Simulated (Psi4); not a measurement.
# One shape, several levels: Li3H3 ((LiH)3 ring)

Aim: a comparison of 6 runs (B3LYP/6-31G*, CAM-B3LYP/cc-pVDZ, TPSSh/aug-cc-pVDZ, A-CCSD(T)/STO-3G, OMP2.5/DZ, LCCSD/6-311+G*) of Li3H3 ((LiH)3 ring). 

The calculation is run with Psi4 1.11.

8 further runs of the same task are left out: 1 that didn't finish, 7 set aside as unsound or not needed.

### Step 1. Starting point

Li3H3: 6 atoms, total charge 0, spin state singlet. The shape comes from GFN2-xTB, which is rough for such elements, and wasn't checked as a minimum.

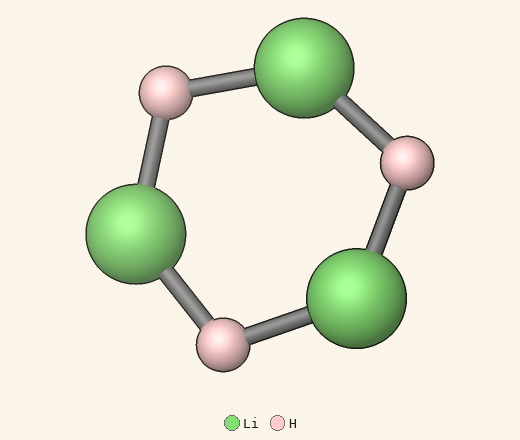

Viewed from a chosen angle; lithium green, hydrogen pink.

### Step 2. The energy at B3LYP/6-31G(d) (Cartesian functions) (run 1)

calc.py reads:

```python
import psi4

psi4.set_memory(1600000000)
psi4.set_num_threads(1)
psi4.core.set_output_file('output.dat', False)

mol = psi4.geometry("""
0 1
Li     0.94410717     1.69351586    -2.08344195
H      3.05963667     0.27179931    -0.51702907
Li     1.85270639    -1.45295373     1.60490660
H     -1.03454946    -1.85765747     2.27511687
Li    -2.79673797    -0.24086449     0.47895109
H     -2.02514390     1.58616052    -1.75850354
units bohr
symmetry c1
""")

psi4.set_options({
    'basis': '6-31G*',
    'puream': False,
    'e_convergence': 1e-09,
    'd_convergence': 1e-08,
    'scf_type': 'pk',
    'dft_radial_points': 99,
    'dft_spherical_points': 590,
})

E, wfn = psi4.energy('B3LYP', return_wfn=True)
psi4.oeprop(wfn, 'MULLIKEN_CHARGES', 'WIBERG_LOWDIN_INDICES', 'LOWDIN_CHARGES', title='B3LYP')
print(f'B3LYP energy: {E:.10f} Eh')
```

Launch:

```console
python calc.py
```

output.dat:

```text
[...]
  Running in c1 symmetry.
[...]
  Nuclear repulsion =   13.558845023010601
[...]
  Multiplicity = 1
[...]
  Nalpha       = 6
  Nbeta        = 6
[...]
    Number of basis functions: 51
[...]
   @RKS iter   1:   -24.30304096927137   -4.30267e-01   5.47723e-03 ADIIS/DIIS
[...]
   @RKS iter   7:   -24.38362776677439   -5.04485e-13   1.25772e-09 DIIS
[...]
    Orbital Energies [Eh]
    ---------------------
    Doubly Occupied:
       1A     -1.943149     2A     -1.942196     3A     -1.942177
       4A     -0.270636     5A     -0.236752     6A     -0.236649
[...]
  @RKS Final Energy:   -24.38362776677439
   => Energetics <=
    Nuclear Repulsion Energy =             13.5588450230106012
    One-Electron Energy =                 -58.7094531894768750
    Two-Electron Energy =                  26.3399496315000938
    DFT Exchange-Correlation Energy =      -5.5729692318082158
    Empirical Dispersion Energy =           0.0000000000000000
    VV10 Nonlocal Energy =                  0.0000000000000000
    Total Energy =                        -24.3836277667743921
[...]
 Multipole Moments:
 ------------------------------------------------------------------------------------
     Multipole            Electronic (a.u.)      Nuclear  (a.u.)        Total (a.u.)
 ------------------------------------------------------------------------------------
 L = 1.  Multiply by 2.5417464519 to convert [e a0] to [Debye]
 Dipole X            :          0.0003180           -0.0000658            0.0002522
 Dipole Y            :         -0.0011316            0.0003009           -0.0008307
 Dipole Z            :          0.0014516           -0.0004137            0.0010379
 Magnitude           :                                                    0.0013531
[...]
```

On the terminal:

```text
B3LYP energy: -24.3836277668 Eh
```

It took 7.8 s on 1 thread of AMD EPYC 7B13 (Zen 3), shared host; peak memory 0.73 GiB.

### Step 3. A single-point energy at CAM-B3LYP/cc-pVDZ (run 2)

input.inp reads:

```
memory 1600 mb

molecule system {
  0 1
  Li     0.94410717     1.69351586    -2.08344195
  H      3.05963667     0.27179931    -0.51702907
  Li     1.85270639    -1.45295373     1.60490660
  H     -1.03454946    -1.85765747     2.27511687
  Li    -2.79673797    -0.24086449     0.47895109
  H     -2.02514390     1.58616052    -1.75850354
  units au
  symmetry c1
  no_reorient
  no_com
}

set {
  puream               true
  e_convergence        1e-09
  d_convergence        1e-08
  scf_type             pk
  dft_radial_points    99
  dft_spherical_points 590
}

e, wfn = energy('cam-b3lyp/cc-pVDZ', return_wfn=True)
oeprop(wfn, 'DIPOLE', 'MULLIKEN_CHARGES', 'LOWDIN_CHARGES', title='CAM-B3LYP')
```

Launch:

```console
psi4 -i input.inp -o input.out -n 1
```

input.out:

```text
[...]
  Running in c1 symmetry.
[...]
  Nuclear repulsion =   13.558845023010601
[...]
  Multiplicity = 1
[...]
  Nalpha       = 6
  Nbeta        = 6
[...]
    Number of basis functions: 57
[...]
   @RKS iter   1:   -24.25590597880554   -5.83876e-01   4.44674e-03 ADIIS/DIIS
[...]
   @RKS iter   7:   -24.32420341466204   -5.70424e-11   7.60500e-09 DIIS
[...]
    Orbital Energies [Eh]
    ---------------------
    Doubly Occupied:
       1A     -2.010159     2A     -2.009023     3A     -2.009000
       4A     -0.333092     5A     -0.296410     6A     -0.296294
[...]
  @RKS Final Energy:   -24.32420341466204
   => Energetics <=
    Nuclear Repulsion Energy =             13.5588450230106012
    One-Electron Energy =                 -58.7528940807165583
    Two-Electron Energy =                  25.5283058145635309
    DFT Exchange-Correlation Energy =      -4.6584601715196232
    Empirical Dispersion Energy =           0.0000000000000000
    VV10 Nonlocal Energy =                  0.0000000000000000
    Total Energy =                        -24.3242034146620441
[...]
 Multipole Moments:
 ------------------------------------------------------------------------------------
     Multipole            Electronic (a.u.)      Nuclear  (a.u.)        Total (a.u.)
 ------------------------------------------------------------------------------------
 L = 1.  Multiply by 2.5417464519 to convert [e a0] to [Debye]
 Dipole X            :          0.0000553            0.0001701            0.0002253
 Dipole Y            :         -0.0001491           -0.0006047           -0.0007538
 Dipole Z            :          0.0001159            0.0008315            0.0009474
 Magnitude           :                                                    0.0012315
[...]
```

Run time: 11 s. Hardware: 1 thread of AMD EPYC 7B13 (Zen 3), shared host; peak memory 0.84 GiB.

Runs 3 to 5 aren't shown in full; the table further down has their settings and results.

### Step 4. The energy at LCCSD/6-311+G(d) (run 6)

job.json reads:

```json
{
 "schema_name": "qcschema_input",
 "schema_version": 1,
 "molecule": {
  "schema_name": "qcschema_molecule",
  "schema_version": 2,
  "symbols": ["Li", "H", "Li", "H", "Li", "H"],
  "geometry": [0.94410717, 1.69351586, -2.08344195, 3.05963667, 0.27179931, -0.51702907, 1.85270639, -1.45295373, 1.6049066, -1.03454946, -1.85765747, 2.27511687, -2.79673797, -0.24086449, 0.47895109, -2.0251439, 1.58616052, -1.75850354],
  "molecular_charge": 0,
  "molecular_multiplicity": 1
 },
 "driver": "energy",
 "model": {
  "method": "lccsd",
  "basis": "6-311+G*"
 },
 "keywords": {
  "reference": "rhf",
  "scf_type": "pk",
  "freeze_core": true
 }
}
```

Launch:

```console
psi4 --qcschema job.json -n 1 --memory 1600MB
```

stdout:

```text
[...]
  Running in c1 symmetry.
[...]
  Nuclear repulsion =   13.558845023010601
[...]
  Multiplicity = 1
[...]
  Nalpha       = 6
  Nbeta        = 6
[...]
    Number of basis functions: 75
[...]
   @RHF iter   1:   -24.06264704922139   -7.87977e-01   2.40251e-03 ADIIS/DIIS
[...]
   @RHF iter   8:   -24.09435486688356   -1.54188e-12   1.42540e-09 DIIS
[...]
    Orbital Energies [Eh]
    ---------------------
    Doubly Occupied:
       1A     -2.380934     2A     -2.379799     3A     -2.379785
       4A     -0.394662     5A     -0.355279     6A     -0.355128
[...]
  @RHF Final Energy:   -24.09435486688356
   => Energetics <=
    Nuclear Repulsion Energy =             13.5588450230106012
    One-Electron Energy =                 -58.8152279462413787
    Two-Electron Energy =                  21.1620280563472107
    Total Energy =                        -24.0943548668835632
[...]
 Multipole Moments:
 ------------------------------------------------------------------------------------
     Multipole            Electronic (a.u.)      Nuclear  (a.u.)        Total (a.u.)
 ------------------------------------------------------------------------------------
 L = 1.  Multiply by 2.5417464519 to convert [e a0] to [Debye]
 Dipole X            :          0.0002778           -0.0000658            0.0002120
 Dipole Y            :         -0.0010196            0.0003009           -0.0007187
 Dipole Z            :          0.0013275           -0.0004137            0.0009138
 Magnitude           :                                                    0.0011817
[...]
      * SCS-MP2 total energy:                  -24.156349914680
[...]
      * MP2 total energy:                      -24.147382172619
[...]
```

The result, in JSON:

```text
{
 "driver": "energy",
 "model": {
  "method": "lccsd",
  "basis": "6-311+G*"
 },
 "success": true,
 "return_result": -24.167386571488734,
 "properties": {
  "calcinfo_nbasis": 75,
  "calcinfo_nmo": 75,
  "calcinfo_nalpha": 6,
  "calcinfo_nbeta": 6,
  "calcinfo_natom": 6,
  "nuclear_repulsion_energy": 13.558845023010601,
  "return_energy": -24.167386571488734,
  "scf_one_electron_energy": -58.81522794624138,
  "scf_two_electron_energy": 21.16202805634721,
  "scf_dipole_moment": [0.0002120208354271097, -0.0007187018042781532, 0.0009137837981005037],
  "scf_total_energy": -24.094354866883563,
  "scf_iterations": 8,
  "mp2_same_spin_correlation_energy": -0.0018896758680994757,
  "mp2_opposite_spin_correlation_energy": -0.051137629867002043,
  "mp2_singles_energy": 0.0,
  "mp2_doubles_energy": -0.05302730573510152,
  "mp2_correlation_energy": -0.05302730573510152,
  "mp2_total_energy": -24.147382172618666
 }
}
```

Wall time 8.1 s (1 thread of AMD EPYC 7B13 (Zen 3), shared host); peak memory 0.42 GiB.

### Step 5. The series

```
run                               level  Cartesian functions  frozen core orbitals  energy (Eh)  HOMO energy (eV)  LUMO energy (eV)  HOMO–LUMO gap (eV)  wall time
  1  B3LYP/6-31G* (Cartesian functions)                  yes                     0   -24.383628             -6.44             -0.44                6.00      7.8 s
  2                   CAM-B3LYP/cc-pVDZ                   no                     0   -24.324203             -8.06              0.20                8.27       11 s
  3                   TPSSh/aug-cc-pVDZ                   no                     0   -24.381515             -6.06             -0.58                5.48       32 s
  4             A-CCSD(T)/STO-3G (ZORA)                   no                     3   -23.793728             -9.44              3.02               12.45      7.5 s
  5     OMP2.5/DZ (Cartesian functions)                  yes                     0   -24.141929             -9.73              0.96               10.69      4.5 s
  6                      LCCSD/6-311+G*                   no                     3   -24.167387             -9.66              0.27                9.93      8.1 s
```

### Step 6. What came out

| quantity | value |
| --- | --- |
| run 6: total energy | -24.16739 Eh |
| run 6: HOMO energy (Hartree–Fock orbitals) | -9.66 eV |
| run 6: LUMO energy (Hartree–Fock orbitals) | 0.27 eV |
| run 6: HOMO–LUMO gap (Hartree–Fock orbitals) | 9.93 eV |
| run 6: correlation energy (3 core orbitals frozen) | -73.0 mEh |

**Reading.** Over runs 1, 2, 3 the HOMO–LUMO gap runs from 5.48 eV (TPSSh/aug-cc-pVDZ) to 8.27 eV (CAM-B3LYP/cc-pVDZ). The two ends differ in method and basis. Totals of different functionals can't be ranked against each other. In run 4 the basis is minimal, so the values are rough. All runs together took 71 s, the longest 32 s.
